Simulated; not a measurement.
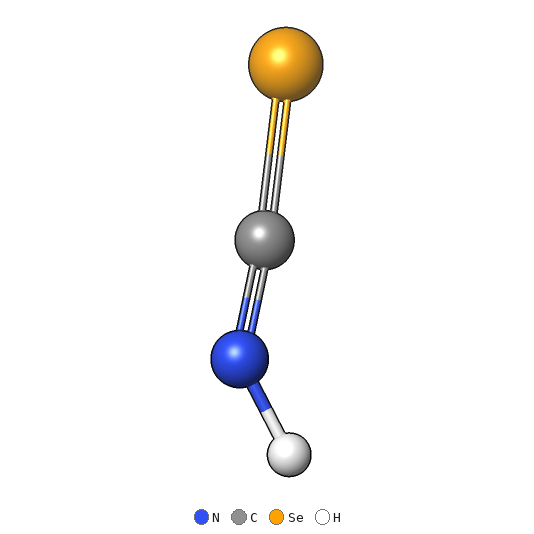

The picture comes from a calculation with the program.

Multiple sticks mark multiple bonds (one Kekulé form).

Identify the structure.

Formula CHNSe. Its SMILES string is `N=C=[Se]`. All atoms lie on one plane. Coordination: 1 N bent; 1 C linear.

Run time: the PBE0-D4/def2-TZVP relaxation behind this (4 atoms in its input) needed 14 s on 2 threads of Arm Neoverse V1. The host was shared, so the time is rough. The program was a development build.
